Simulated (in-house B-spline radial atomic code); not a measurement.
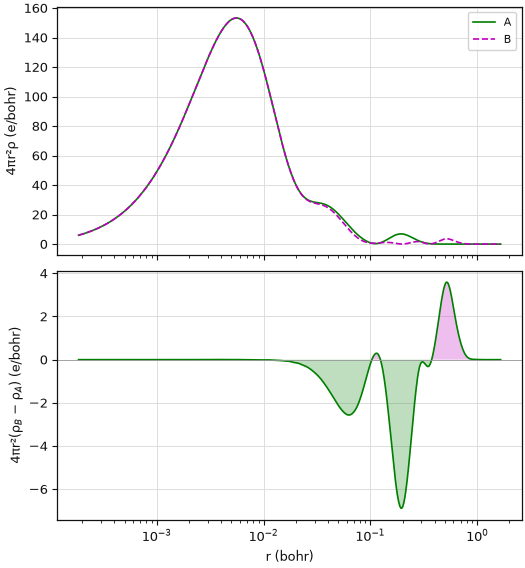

Hs¹⁰⁴⁺ (Z = 108, 4 electrons) was computed in two configurations: [He] 2s1 4d1 (open shells shared over both j by 2j + 1); [He] 2s1 6d1 (open shells shared over both j by 2j + 1). Computed with an in-house B-spline radial code: Dirac-Hartree-Fock, average of configuration, Fermi nucleus, basis-set limit.

The plot shows both radial densities and the radial density of run B less that of run A; on the logarithmic r axis, areas aren't charges.

Which run is A and which is B? Where does the charge move?

Answer. A is [He] 2s1 4d1 (open shells shared over both j by 2j + 1); B is [He] 2s1 6d1 (open shells shared over both j by 2j + 1). B holds 0.76 electrons more than A where the difference is positive (most at r = 0.52 bohr) and 0.76 electrons fewer where it is negative (most at r = 0.20 bohr), with no net change. The energy of B less that of A is 5408 eV.

Of two timed runs behind this, the shorter took 0.22 s of wall time and the longer 0.25 s, on one thread (processor not recorded).
